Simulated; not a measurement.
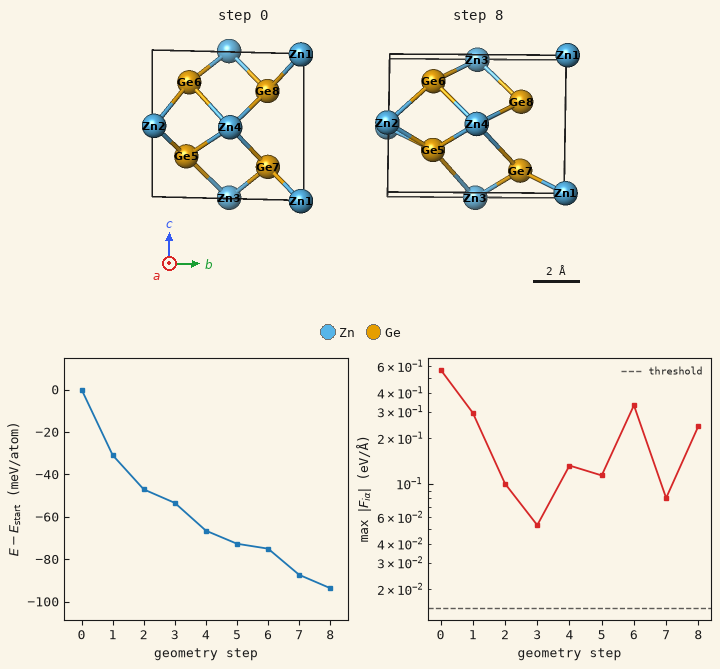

First and last geometry of a relaxation of crystalline ZnGe (built on the caesium chloride_221 type) (coarse preliminary run), with the history of the run. Style: ball-and-stick. Shown: the cell of the calculation, along the a axis.

Computed with DFT PBE, scalar-relativistic, plane waves, PAW.

Input file:
```yaml
crystal:
  lattice:
    - [-0.000246011, -0.0378988333, 3.3098997754]
    - [6.637044248, -0.0806701085, -0.0004920219]
    - [-0.0806701085, 6.4260131126, -0.0757976665]
  atoms:
    - { symbol: Zn, position: [-0.0321805079, -0.0193448063, -0.0053344845] }
    - { symbol: Zn, position: [-0.0028210611, 0.0111752071, 0.4833819852] }
    - { symbol: Zn, position: [0.1001255304, 0.5064171883, 0.0060359976] }
    - { symbol: Zn, position: [-0.0711700693, 0.5132071111, 0.4861028239] }
    - { symbol: Ge, position: [0.4926132882, 0.2239317578, 0.2809645026] }
    - { symbol: Ge, position: [0.5191565162, 0.2432526702, 0.7861838389] }
    - { symbol: Ge, position: [0.4894660206, 0.7620083154, 0.2228120815] }
    - { symbol: Ge, position: [0.504810283, 0.7593525564, 0.7398532548] }
basis:
  ecutwfc: 420
kpoints:
  mp_grid: { grid: [8, 4, 4] }
hamiltonian:
  xc: pbe
scf:
  occupations: { method: gaussian, width: 0.1 }
output:
  forces: true
  stress: true
  eigenvalues: true
relax:
  adjacent_minimum: "off"
  f_tol: 0.015
  max_steps: 120
  cell: { stress_tol: 0.15 }
```

Run as
```bash
dft run input.yaml --threads 1 --pin off --max-ram 2560MiB --backend cpu --events-out ev --progress --plain --runs-dir out
```

Did the run converge, and what did it change?

Answer. The run was cut off at its time limit before the relaxation converged, so the last structure is only a point on the way. Ge8 moves most relative to the cell: 0.50 Å roughly along [−2 0 −1]. By element the largest moves are Ge 0.50 Å, Zn 0.39 Å. The volume changes by +0.3 %, with a 3.310 → 3.045 Å (−8.0 %), b 6.638 → 7.733 Å (+16.5 %), c 6.427 → 6.052 Å (−5.8 %), α 91.4° → 89.5°, β 91.3° → 83.6°, γ 90.0° → 89.8°. Among the contacts that change: Zn1–Ge8 2.637 → 3.480 Å, Zn4–Ge7 2.780 → 3.398 Å, Zn2–Ge7 2.845 → 3.351 Å, Zn3–Ge5 2.895 → 3.397 Å. Bond angles that change, for instance: Zn1–Ge8–Zn4 100.7° → 129.3°, Ge7–Zn1–Ge8 115.4° → 88.2°, Zn2–Ge8–Zn4 69.2° → 95.7°. The space group stays P1 (No. 1). Over 8 geometry steps the energy falls by 93.7 meV per atom. The largest force component goes from 0.57 to 0.24 eV/Å. The pressure goes from 2.77 to 0.54 GPa.

The PBE cell relaxation behind this (8 atoms in its input) was stopped at its time limit after 16 min of wall time on one thread of Arm Neoverse V2, with a peak memory of 0.72 GiB. The host was shared, so the time is rough. The program was a development build.
